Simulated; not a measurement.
The crystal is MoS2/MoS2 (multilayer of trigonal-prismatic sheets).

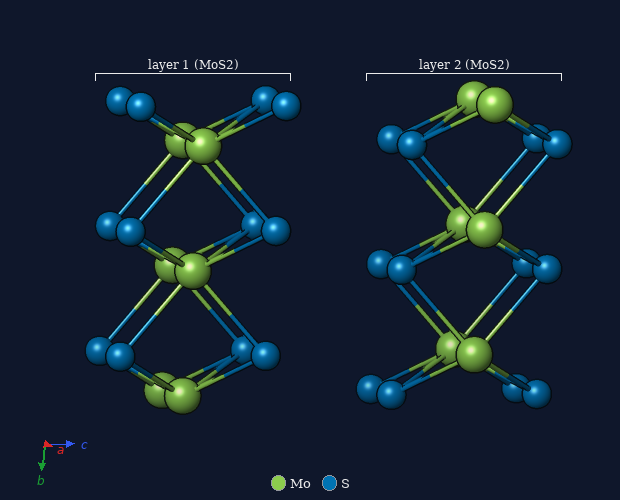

The structure (molybdenum green, sulfur blue). 2×3×1 cells are drawn.

The cell holds 6 atoms: 2 Mo and 4 S. Its edges and angles: a = 3.152 Å, b = 3.152 Å, c = 41.600 Å, α = 90.0°, β = 90.0°, γ = 120.0°. Regions: layer 1 (MoS2), 3 atoms (1 Mo and 2 S); layer 2 (MoS2), 3 atoms (1 Mo and 2 S). Vacuum lies along c.

```xyz
6
Lattice="3.1518 0.0000 0.0000 -1.5759 2.7295 0.0000 0.0000 0.0000 41.6000" Properties=species:S:1:pos:R:3
Mo    0.0000    1.8197   17.7688
S     1.5759    0.9098   19.3350
S     1.5759    0.9098   16.2012
Mo    1.5759    0.9098   23.8312
S     0.0000    1.8197   25.3988
S     0.0000    1.8197   22.2650
```

The structure was relaxed with PBE-D3(BJ). The runs that relaxed it are not among those shown. PAW set soft_2, made with PBE.

Gaps computed with an electronic-structure code without a self-energy: PBE 1.21 eV and HSE06 1.79 eV.

Question: What gap should G0W0 on PBE give (9×9×1 mesh, 475 empty bands, screening to 70 eV, default PAW files)?

About 1.76 eV: on its mesh the run moves the gap from 1.29 eV by +0.55 eV, and the mesh misses the edges by 0.07 eV. Among the scalar-relativistic levels given, HSE06 is nearest (+0.03 eV). Bands and cutoff are finite, so the gap is not at the basis limit. The miss can reach some tenths of an eV and take either sign; the mesh is an error of its own. The mesh in the plane is coarse for a sheet; gap and any exciton binding can still move on denser ones. The many-body steps are scalar-relativistic: spin-orbit coupling is not in them.

Run times and hardware (MoS2, 6 atoms, k-mesh 9×9×1, cutoff 420 eV), all on 1 × NVIDIA H100 80GB HBM3 (shared by up to 6 runs) with 3 threads of AMD EPYC 7R13 (Zen 3), shared host:

| run | level | empty bands | screening cutoff | frequencies | wall time |
| --- | --- | --- | --- | --- | --- |
| SCF and bands | PBE | – | – | – | 10 s |
| G0W0 | PBE | 475 | 70 eV | contour deformation | 2 min |
| SCF and bands | HSE06 | – | – | – | 27 s |

[Paths, hosts, dates, memory and timing lines, banners, echoed tables and standing remarks are left out of the program output.]

[Logs are printed without paths, hosts, clocks, repeated set-up lines and the standing remarks that a program may print on its own settings, such as how far it seeks lower states.]

[Runs of the session that timed out or met a known fault of the program may be left out.]

[Cells called generated may have been cut or substituted from an entry of the Crystallography Open Database or the Materials Project.]

[Hosts, paths, dates, database ids (printed as entryN), source tags and the programs' standing remarks are cut or masked in the printed files.]
